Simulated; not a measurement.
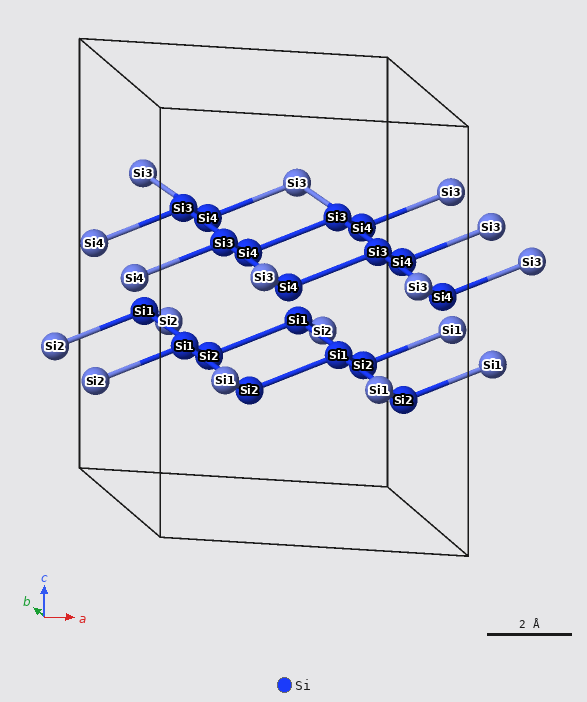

Figure 1. The structure as given in the input (ball-and-stick view of the 2 × 2 repeat of the cell, with the vacuum cut short, seen slightly off an axis; neighbours outside the cell are drawn fainter; atoms are numbered from 1 in the order of the input). An atom can appear more than once, as a periodic image. Near neighbours in the periodic cell (some may lie outside the picture): Si has 3 Si at 2.34 Å.

Geometry relaxation of Si (part 1 of 2)

Si (slab, 4 atoms in the cell), computed with DFT PBE+D3(BJ), scalar-relativistic, plane waves, PAW, no spin polarisation.

The input holds or restrains some coordinates. Forces given for the steps count only the free coordinates. Figures and captions count atoms from 1; the log counts them from 0 in places.

### What the program printed
```
Engine: dft, aarch64-unknown-linux-gnu
Pseudopotentials: kind: paw
Pseudopotential: Si, paw, valence charge 4, recommended cutoff 420 eV (normal), Si.paw
Functional definition: PBE
  parameter kappa = 0.804
  parameter beta = 0.06672455060314922
  exchange = pbe_x(kappa = kappa, mu = beta*pi^2/3)
  correlation = pbe_c(beta = beta)
Crystal: 4 atoms, lattice volume = 236.424 Å³
Basis set: ecut = 420 eV, 4621 PW (Γ), exchange–correlation on 54×54×250 points (8 copies of the dense FFT grid, shifted against one another)
Bands: 12, of which v1, the nominal top of the filled ones, is band 8 counted from 1 (7 counted from 0)
Symmetry: 1 space group operations
k-points: 41 of 81 (time reversal used)
Non-local potential: Si, projectors of the file, l = 0: 2, l = 1: 2, l = 2: 2
PAW form: soft (Blöchl's): semilocal exchange-correlation on the pseudo side does not see the compensation charge
PAW one-centre angular grid: Si, 110 points (default); XC on 64 Gauss nodes
Initial density: superposition of atomic densities (neutral atoms: chi_scale 0, normalization atom), corrected by the library's trained network
Initial wavefunctions: pseudopotential atomic-orbital guess
Functional: x = pbe(κ = 0.804, μ = 0.2195149727645171), c = pbe(β = 0.06672455060314922)
SCF iter   1: F=—  HF=-2541.760722 eV  |F-HF|=—  |Δ(HF+E_count)|=         —  Δρ=2.63e-3  dr2=3.32e-2  ethr=1.77e-3  p=-0.000 e·Å  D=-5.39e-6 V/Å  ΔV_dip=0.00 eV  dr2_dipole=1.59e-7  V_vac-E_F(+/−)=4.70/4.70 eV  ⟨swp⟩=8.3  Hψ=4281  notcnv=0
efield: sawtooth ramp at fractional position 0.8220 (placed from the atoms, in the widest stretch of the axis that holds none; the zero of the levels goes with the place), width 0.0400; the density the first Hamiltonian is built on has a dipole p = -0.000 e·Å; the dipole correction subtracts the counter field D = -5.39e-6 V/Å, which shifts the + side's vacuum level by +0.00 eV against the − side's; the planar-averaged density in the ramp window peaks in size at 8.9e-6 e/Å³
preconditioner: auto → LDOS  [insulator: Δε(μ)=0.194 eV  Ē_g=7.020 eV  σ=0.100 eV  W_gap=0.83  n_scr=10 (ndim 8)  ℏωp=9.7 eV  f_vac=0.565  D(μ)=0.61/eV (n_scr^D=4)  ε∞_Penn≈2.9  β→1.0]
SCF iter   2: F=—  HF=-2541.761254 eV  |F-HF|=—  |Δ(HF+E_count)|=   5.32e-4  Δρ=1.53e-3  dr2=2.41e-2  ethr=2.07e-4  p=-0.000 e·Å  D=-6.52e-5 V/Å  ΔV_dip=0.00 eV  dr2_dipole=6.83e-7  V_vac-E_F(+/−)=4.56/4.55 eV  ⟨swp⟩=2.6  Hψ=1260  notcnv=0
SCF iter   3: F=—  HF=-2541.756868 eV  |F-HF|=—  |Δ(HF+E_count)|=   4.39e-3  Δρ=3.68e-4  dr2=1.70e-3  ethr=1.51e-4  p=-0.000 e·Å  D=-7.77e-6 V/Å  ΔV_dip=0.00 eV  dr2_dipole=2.06e-9  V_vac-E_F(+/−)=4.63/4.63 eV  ⟨swp⟩=2.1  Hψ=665  notcnv=0
SCF iter   4: F=—  HF=-2541.756635 eV  |F-HF|=—  |Δ(HF+E_count)|=   2.33e-4  Δρ=7.87e-5  dr2=2.67e-5  ethr=1.06e-5  p=0.000 e·Å  D=5.16e-6 V/Å  ΔV_dip=-0.00 eV  dr2_dipole=2.94e-8  V_vac-E_F(+/−)=4.61/4.61 eV  ⟨swp⟩=2.2  Hψ=712  notcnv=0
SCF iter   5: F=—  HF=-2541.756623 eV  |F-HF|=—  |Δ(HF+E_count)|=   1.23e-5  Δρ=2.17e-5  dr2=1.42e-6  ethr=1.67e-7  p=-0.000 e·Å  D=-1.40e-5 V/Å  ΔV_dip=0.00 eV  dr2_dipole=1.80e-8  V_vac-E_F(+/−)=4.61/4.61 eV  ⟨swp⟩=2.1  Hψ=829  notcnv=0
SCF iter   6: F=—  HF=-2541.756624 eV  |F-HF|=—  |Δ(HF+E_count)|=   1.83e-6  Δρ=4.71e-6  dr2=2.97e-7  ethr=1.41e-9  p=0.000 e·Å  D=1.84e-5 V/Å  ΔV_dip=-0.00 eV  dr2_dipole=1.09e-7  V_vac-E_F(+/−)=4.61/4.61 eV  ⟨swp⟩=9.0  Hψ=3210  notcnv=0
SCF iter   7: F=-2541.756624 eV  HF=-2541.756625 eV  |F-HF|=2.65e-8  |Δ(HF+E_count)|=   1.05e-8  Δρ=2.02e-6  dr2=3.22e-8  ethr=1.41e-9  p=-0.000 e·Å  D=-1.14e-5 V/Å  ΔV_dip=0.00 eV  dr2_dipole=8.00e-9  V_vac-E_F(+/−)=4.61/4.61 eV  ⟨swp⟩=4.4  Hψ=1679  notcnv=0
SCF 1 converged in 7 iterations: F = -2541.756624 eV  dr2 = 3.22e-8
  greatest PAW one-centre occupation: 0.672 electrons in one spin orbital (limit 2), on the Si atom at site 2 (counted from 0), in its partial waves of l = 0
relax step   1: F+E_penalty+E_count = -2541.75662448 eV  Δ(F+E_penalty+E_count) = +0.000e0 eV  max|allowed force component| = 2.366e-1 eV/Å  Δτ_max = 0.0000 Å  (7 SCF iters, dr2 threshold 2.25e-7 eV, accepted)
Initial density: handed on by an earlier stage of this run
Initial wavefunctions: those handed on with the density
iter 1 solved again at ethr=3.43e-4 eV; its pass at ethr=3.10e-3 eV (dr2=5.48e-2 eV) is discarded
SCF iter   1: F=—  HF=-2541.797680 eV  |F-HF|=—  |Δ(HF+E_count)|=         —  Δρ=3.04e-3  dr2=5.65e-2  ethr=3.43e-4  p=-0.000 e·Å  D=-1.14e-5 V/Å  ΔV_dip=0.00 eV  dr2_dipole=5.19e-3  V_vac-E_F(+/−)=4.63/4.63 eV  ⟨swp⟩=1.3  Hψ=2915  notcnv=0
efield: sawtooth ramp at fractional position 0.8220 (handed on by an earlier solve), width 0.0400; the density the first Hamiltonian is built on has a dipole p = -0.000 e·Å; the dipole correction subtracts the counter field D = -1.14e-5 V/Å, which shifts the + side's vacuum level by +0.00 eV against the − side's; the planar-averaged density in the ramp window peaks in size at 2.1e-7 e/Å³
preconditioner: auto → LDOS  [metal: Δε(μ)=0.090 eV  Ē_g=6.983 eV  σ=0.100 eV  W_gap=0.47  n_scr=10 (ndim 8)  ℏωp=9.7 eV  f_vac=0.554  D(μ)=1.34/eV (n_scr^D=4)  β→1.0]
SCF iter   2: F=—  HF=-2541.792763 eV  |F-HF|=—  |Δ(HF+E_count)|=   4.92e-3  Δρ=1.35e-3  dr2=2.13e-2  ethr=3.43e-4  p=-0.005 e·Å  D=-3.62e-3 V/Å  ΔV_dip=0.07 eV  dr2_dipole=2.65e-3  V_vac-E_F(+/−)=4.69/4.62 eV  ⟨swp⟩=3.2  Hψ=982  notcnv=0
SCF iter   3: F=—  HF=-2541.789489 eV  |F-HF|=—  |Δ(HF+E_count)|=   3.27e-3  Δρ=2.16e-4  dr2=2.40e-4  ethr=1.33e-4  p=-0.001 e·Å  D=-4.21e-4 V/Å  ΔV_dip=0.01 eV  dr2_dipole=7.20e-6  V_vac-E_F(+/−)=4.63/4.62 eV  ⟨swp⟩=2.0  Hψ=672  notcnv=0
SCF iter   4: F=—  HF=-2541.789439 eV  |F-HF|=—  |Δ(HF+E_count)|=   5.02e-5  Δρ=4.95e-5  dr2=1.51e-5  ethr=1.50e-6  p=-0.000 e·Å  D=-1.63e-4 V/Å  ΔV_dip=0.00 eV  dr2_dipole=2.40e-6  V_vac-E_F(+/−)=4.63/4.63 eV  ⟨swp⟩=2.1  Hψ=829  notcnv=0
iter 5 did not close the SCF: its close was put off until two iterations running show no level that it waits for move by more than its bar (scf_convergence_deferred on its scf_iter line)
SCF iter   5: F=-2541.789442 eV  HF=-2541.789441 eV  |F-HF|=5.13e-7  |Δ(HF+E_count)|=   2.50e-6  Δρ=1.17e-5  dr2=4.44e-7  ethr=2.19e-8  p=-0.000 e·Å  D=-1.48e-4 V/Å  ΔV_dip=0.00 eV  dr2_dipole=3.72e-10  V_vac-E_F(+/−)=4.63/4.62 eV  ⟨swp⟩=8.9  Hψ=3121  notcnv=0
SCF iter   6: F=-2541.789442 eV  HF=-2541.789442 eV  |F-HF|=3.41e-8  |Δ(HF+E_count)|=   6.18e-7  Δρ=2.91e-6  dr2=2.72e-8  ethr=2.78e-9  p=-0.000 e·Å  D=-8.72e-5 V/Å  ΔV_dip=0.00 eV  dr2_dipole=2.95e-11  V_vac-E_F(+/−)=4.63/4.62 eV  ⟨swp⟩=2.3  Hψ=1813  notcnv=0
WARN: dispersion: an atom stands within reach of a switch of its C6 between two reference coordination numbers of its element: through that C6 alone, e_disp changes by 0.025 eV or more while the distances to its neighbours run over a stretch of 0.05 Å that contains this geometry (sites counted from 0 in the run's list of atoms or, in a supercell that it derives, in that cell's: here a list of 4) — site 0 (Si): coordination number 3.558 (about 3.39 to 3.73 with every neighbour 0.05 Å farther or nearer), switch near 3.404 between the references 3.868 (weight 0.76) and 2.941 (weight 0.24), e_disp changing by some 0.03 eV; site 3 (Si): coordination number 3.558 (about 3.39 to 3.73 with every neighbour 0.05 Å farther or nearer), switch near 3.404 between the references 3.868 (weight 0.76) and 2.941 (weight 0.24), e_disp changing by some 0.03 eV; some 0.07 eV in sum. This is how the published method behaves, and the energy and the forces stay consistent. Where you compare this geometry's total energy with another's, compare their components.e_disp too, and, where the geometries are yours to choose, keep both on one side of the switch, which a site's coordination number tells: a relaxation that ends in reach of it can search the other side under relax.adjacent_minimum: search, except where no move that the cell, the constraints and the symmetry allow carries the atom there
SCF 2 converged in 6 iterations: F = -2541.789442 eV  dr2 = 2.72e-8
  greatest PAW one-centre occupation: 0.668 electrons in one spin orbital (limit 2), on the Si atom at site 2 (counted from 0), in its partial waves of l = 0
relax step   2: F+E_penalty+E_count = -2541.78944171 eV  Δ(F+E_penalty+E_count) = -3.282e-2 eV  max|allowed force component| = 4.704e-1 eV/Å  Δτ_max = 0.1110 Å  (6 SCF iters, dr2 threshold 3.50e-6 eV, accepted)
iter 1 solved again at ethr=9.24e-4 eV; its pass at ethr=3.10e-3 eV (dr2=1.48e-1 eV) is discarded
SCF iter   1: F=—  HF=-2541.898990 eV  |F-HF|=—  |Δ(HF+E_count)|=         —  Δρ=5.12e-3  dr2=1.53e-1  ethr=9.24e-4  p=-0.000 e·Å  D=-8.73e-5 V/Å  ΔV_dip=0.00 eV  dr2_dipole=1.32e-2  V_vac-E_F(+/−)=4.70/4.70 eV  ⟨swp⟩=1.0  Hψ=3125  notcnv=0
efield: sawtooth ramp at fractional position 0.8220 (handed on by an earlier solve), width 0.0400; the density the first Hamiltonian is built on has a dipole p = -0.000 e·Å; the dipole correction subtracts the counter field D = -8.73e-5 V/Å, which shifts the + side's vacuum level by +0.00 eV against the − side's; the planar-averaged density in the ramp window peaks in size at 2.5e-7 e/Å³
preconditioner: auto → LDOS  [insulator: Δε(μ)=0.150 eV  Ē_g=6.963 eV  σ=0.100 eV  W_gap=0.70  n_scr=10 (ndim 8)  ℏωp=9.7 eV  f_vac=0.544  D(μ)=0.57/eV (n_scr^D=2)  ε∞_Penn≈2.9  β→1.0]
SCF iter   2: F=—  HF=-2541.925182 eV  |F-HF|=—  |Δ(HF+E_count)|=   2.62e-2  Δρ=4.21e-3  dr2=3.15e-1  ethr=9.24e-4  p=-0.021 e·Å  D=-1.57e-2 V/Å  ΔV_dip=0.29 eV  dr2_dipole=4.66e-2  V_vac-E_F(+/−)=4.97/4.68 eV  ⟨swp⟩=3.6  Hψ=1126  notcnv=0
SCF iter   3: F=—  HF=-2541.877037 eV  |F-HF|=—  |Δ(HF+E_count)|=   4.81e-2  Δρ=6.12e-4  dr2=1.71e-3  ethr=9.24e-4  p=-0.000 e·Å  D=-3.42e-4 V/Å  ΔV_dip=0.01 eV  dr2_dipole=1.16e-4  V_vac-E_F(+/−)=4.68/4.67 eV  ⟨swp⟩=3.0  Hψ=985  notcnv=0
SCF iter   4: F=—  HF=-2541.877141 eV  |F-HF|=—  |Δ(HF+E_count)|=   1.04e-4  Δρ=1.54e-4  dr2=1.25e-4  ethr=1.07e-5  p=0.000 e·Å  D=1.67e-5 V/Å  ΔV_dip=-0.00 eV  dr2_dipole=3.44e-5  V_vac-E_F(+/−)=4.68/4.68 eV  ⟨swp⟩=2.1  Hψ=832  notcnv=0
SCF iter   5: F=—  HF=-2541.877139 eV  |F-HF|=—  |Δ(HF+E_count)|=   1.41e-6  Δρ=4.43e-5  dr2=2.47e-5  ethr=7.82e-7  p=-0.001 e·Å  D=-5.68e-4 V/Å  ΔV_dip=0.01 eV  dr2_dipole=3.11e-6  V_vac-E_F(+/−)=4.68/4.67 eV  ⟨swp⟩=2.3  Hψ=725  notcnv=0
SCF iter   6: F=-2541.877137 eV  HF=-2541.877138 eV  |F-HF|=3.95e-7  |Δ(HF+E_count)|=   1.86e-6  Δρ=1.08e-5  dr2=7.84e-7  ethr=8.64e-8  p=-0.000 e·Å  D=-3.65e-4 V/Å  ΔV_dip=0.01 eV  dr2_dipole=2.65e-7  V_vac-E_F(+/−)=4.68/4.67 eV  ⟨swp⟩=8.2  Hψ=3017  notcnv=0
SCF 3 converged in 6 iterations: F = -2541.877137 eV  dr2 = 7.84e-7
  greatest PAW one-centre occupation: 0.664 electrons in one spin orbital (limit 2), on the Si atom at site 2 (counted from 0), in its partial waves of l = 0
relax step   3: F+E_penalty+E_count = -2541.87713718 eV  Δ(F+E_penalty+E_count) = -8.770e-2 eV  max|allowed force component| = 3.533e-1 eV/Å  Δτ_max = 0.1935 Å  (6 SCF iters, dr2 threshold 1.38e-5 eV, accepted)
iter 1 solved again at ethr=7.16e-4 eV; its pass at ethr=3.10e-3 eV (dr2=1.15e-1 eV) is discarded
SCF iter   1: F=—  HF=-2541.905819 eV  |F-HF|=—  |Δ(HF+E_count)|=         —  Δρ=4.68e-3  dr2=1.17e-1  ethr=7.16e-4  p=-0.000 e·Å  D=-3.65e-4 V/Å  ΔV_dip=0.01 eV  dr2_dipole=5.03e-3  V_vac-E_F(+/−)=4.66/4.65 eV  ⟨swp⟩=1.0  Hψ=3096  notcnv=0
efield: sawtooth ramp at fractional position 0.8220 (handed on by an earlier solve), width 0.0400; the density the first Hamiltonian is built on has a dipole p = -0.000 e·Å; the dipole correction subtracts the counter field D = -3.65e-4 V/Å, which shifts the + side's vacuum level by +0.01 eV against the − side's; the planar-averaged density in the ramp window peaks in size at 3.1e-7 e/Å³
preconditioner: auto → LDOS  [metal: Δε(μ)=0.095 eV  Ē_g=7.007 eV  σ=0.100 eV  W_gap=0.50  n_scr=10 (ndim 8)  ℏωp=9.7 eV  f_vac=0.537  D(μ)=0.73/eV (n_scr^D=4)  β→1.0]
SCF iter   2: F=—  HF=-2541.914030 eV  |F-HF|=—  |Δ(HF+E_count)|=   8.21e-3  Δρ=3.13e-3  dr2=1.51e-1  ethr=7.16e-4  p=-0.012 e·Å  D=-9.35e-3 V/Å  ΔV_dip=0.17 eV  dr2_dipole=1.16e-2  V_vac-E_F(+/−)=4.88/4.70 eV  ⟨swp⟩=3.5  Hψ=1126  notcnv=0
SCF iter   3: F=—  HF=-2541.888875 eV  |F-HF|=—  |Δ(HF+E_count)|=   2.52e-2  Δρ=4.82e-4  dr2=1.10e-3  ethr=7.16e-4  p=-0.000 e·Å  D=-2.23e-4 V/Å  ΔV_dip=0.00 eV  dr2_dipole=3.69e-5  V_vac-E_F(+/−)=4.64/4.64 eV  ⟨swp⟩=2.8  Hψ=895  notcnv=0
SCF iter   4: F=—  HF=-2541.888881 eV  |F-HF|=—  |Δ(HF+E_count)|=   6.34e-6  Δρ=1.05e-4  dr2=5.77e-5  ethr=4.40e-7  p=-0.000 e·Å  D=-4.01e-5 V/Å  ΔV_dip=0.00 eV  dr2_dipole=1.65e-5  V_vac-E_F(+/−)=4.65/4.65 eV  ⟨swp⟩=7.9  Hψ=3695  notcnv=0
SCF iter   5: F=-2541.888878 eV  HF=-2541.888881 eV  |F-HF|=3.23e-6  |Δ(HF+E_count)|=   1.71e-7  Δρ=2.61e-5  dr2=5.17e-6  ethr=3.61e-7  p=-0.001 e·Å  D=-5.13e-4 V/Å  ΔV_dip=0.01 eV  dr2_dipole=9.49e-7  V_vac-E_F(+/−)=4.65/4.64 eV  ⟨swp⟩=7.0  Hψ=2579  notcnv=0
SCF 4 converged in 5 iterations: F = -2541.888878 eV  dr2 = 5.17e-6
  greatest PAW one-centre occupation: 0.659 electrons in one spin orbital (limit 2), on the Si atom at site 2 (counted from 0), in its partial waves of l = 0
relax step   4: F+E_penalty+E_count = -2541.88887783 eV  Δ(F+E_penalty+E_count) = -1.174e-2 eV  max|allowed force component| = 1.683e-1 eV/Å  Δτ_max = 0.1938 Å  (5 SCF iters, dr2 threshold 7.04e-5 eV, accepted)
iter 1 solved again at ethr=3.58e-4 eV; its pass at ethr=3.10e-3 eV (dr2=5.73e-2 eV) is discarded
SCF iter   1: F=—  HF=-2541.910791 eV  |F-HF|=—  |Δ(HF+E_count)|=         —  Δρ=3.18e-3  dr2=5.50e-2  ethr=3.58e-4  p=-0.001 e·Å  D=-5.13e-4 V/Å  ΔV_dip=0.01 eV  dr2_dipole=7.66e-3  V_vac-E_F(+/−)=4.62/4.61 eV  ⟨swp⟩=1.1  Hψ=3027  notcnv=0
efield: sawtooth ramp at fractional position 0.8220 (handed on by an earlier solve), width 0.0400; the density the first Hamiltonian is built on has a dipole p = -0.001 e·Å; the dipole correction subtracts the counter field D = -5.13e-4 V/Å, which shifts the + side's vacuum level by +0.01 eV against the − side's; the planar-averaged density in the ramp window peaks in size at 3.9e-7 e/Å³
preconditioner: auto → LDOS  [metal: Δε(μ)=0.058 eV  Ē_g=7.043 eV  σ=0.100 eV  W_gap=0.32  n_scr=10 (ndim 8)  ℏωp=9.7 eV  f_vac=0.547  D(μ)=0.60/eV (n_scr^D=2)  β→1.0]
SCF iter   2: F=—  HF=-2541.916779 eV  |F-HF|=—  |Δ(HF+E_count)|=   5.99e-3  Δρ=2.26e-3  dr2=8.88e-2  ethr=3.44e-4  p=0.017 e·Å  D=1.30e-2 V/Å  ΔV_dip=-0.24 eV  dr2_dipole=1.94e-2  V_vac-E_F(+/−)=4.44/4.68 eV  ⟨swp⟩=3.6  Hψ=1093  notcnv=0
SCF iter   3: F=—  HF=-2541.902830 eV  |F-HF|=—  |Δ(HF+E_count)|=   1.39e-2  Δρ=3.49e-4  dr2=4.04e-4  ethr=3.44e-4  p=0.001 e·Å  D=8.51e-4 V/Å  ΔV_dip=-0.02 eV  dr2_dipole=7.04e-6  V_vac-E_F(+/−)=4.64/4.65 eV  ⟨swp⟩=2.1  Hψ=695  notcnv=0
SCF iter   4: F=—  HF=-2541.902851 eV  |F-HF|=—  |Δ(HF+E_count)|=   2.11e-5  Δρ=9.45e-5  dr2=7.38e-5  ethr=2.52e-6  p=-0.000 e·Å  D=-1.47e-4 V/Å  ΔV_dip=0.00 eV  dr2_dipole=1.28e-5  V_vac-E_F(+/−)=4.65/4.64 eV  ⟨swp⟩=2.0  Hψ=841  notcnv=0
iter 5 did not close the SCF: its close was put off until two iterations running show no level that it waits for move by more than its bar (scf_convergence_deferred on its scf_iter line)
SCF iter   5: F=-2541.902841 eV  HF=-2541.902842 eV  |F-HF|=1.13e-6  |Δ(HF+E_count)|=   9.19e-6  Δρ=2.48e-5  dr2=3.63e-6  ethr=4.02e-8  p=0.000 e·Å  D=2.00e-4 V/Å  ΔV_dip=-0.00 eV  dr2_dipole=1.85e-7  V_vac-E_F(+/−)=4.65/4.65 eV  ⟨swp⟩=7.3  Hψ=3245  notcnv=0
SCF iter   6: F=-2541.902843 eV  HF=-2541.902843 eV  |F-HF|=3.10e-7  |Δ(HF+E_count)|=   9.35e-7  Δρ=6.72e-6  dr2=9.61e-8  ethr=2.27e-8  p=0.000 e·Å  D=1.33e-4 V/Å  ΔV_dip=-0.00 eV  dr2_dipole=3.11e-9  V_vac-E_F(+/−)=4.65/4.65 eV  ⟨swp⟩=3.5  Hψ=2132  notcnv=0
SCF 5 converged in 6 iterations: F = -2541.902843 eV  dr2 = 9.61e-8
  greatest PAW one-centre occupation: 0.659 electrons in one spin orbital (limit 2), on the Si atom at site 1 (counted from 0), in its partial waves of l = 0
relax step   5: F+E_penalty+E_count = -2541.90284344 eV  Δ(F+E_penalty+E_count) = -1.397e-2 eV  max|allowed force component| = 6.258e-2 eV/Å  Δτ_max = 0.1257 Å  (6 SCF iters, dr2 threshold 6.43e-6 eV, accepted)
```

Cost: a run of the PBE+D3(BJ) relaxation behind this (4 atoms in its input) took 88 s of wall time on one thread of Intel Xeon Platinum 8175M (Skylake/Cascade Lake), with a peak memory of 0.52 GiB. The command was `dft run input.yaml --threads 1 --pin off --max-ram 3072MiB --backend cpu --events-out ev --progress --plain --runs-dir out`. The host was shared with other jobs. The program was a development build.
